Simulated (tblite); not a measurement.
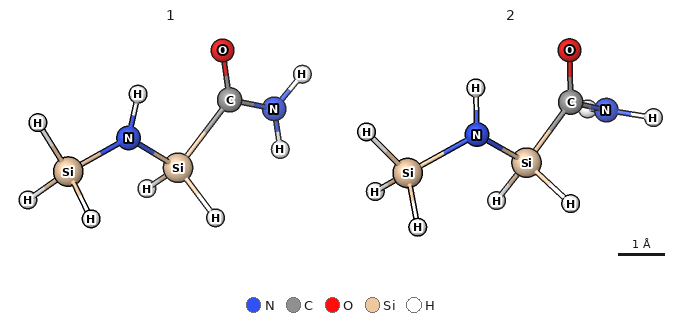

Two geometries of CH$_{8}$N$_{2}$OSi$_{2}$, drawn at one scale. One is the start of a relaxation, the other its converged end. The picture is a ball-and-stick view, seen from a free direction.

Level of theory: tblite 0.8.0, GFN2-xTB geometry optimisation, gas phase. 

Question: Which one is relaxed?

Answer: Structure 1 is the relaxed one. The energy falls by 1.519 eV in 120 geometry steps. The largest move after the best rigid fit is that of an H atom, 1.40 Å. Largest moves by element: H 1.40 Å, N 0.46 Å, Si 0.41 Å, O 0.15 Å, C 0.06 Å. Among the contacts that change: C–Si 1.823 → 1.916 Å, C–N 1.432 → 1.351 Å, H–N 1.059 → 1.009 Å, C–O 1.260 → 1.218 Å. Among the angles between lasting bonds that change: Si–N–Si 117.7° → 130.4°, C–Si–N 112.1° → 102.9°, N–Si–H 116.5° → 108.3°. Among other motions, groups turn about C–N by about 80°.

Time and hardware: the GFN2-xTB geometry optimisation behind this (14 atoms in its input) took 0.6 s of wall time on one thread of Arm Neoverse V2, with a peak memory of 0.18 GiB. The host was shared with other jobs, which can slow a run.
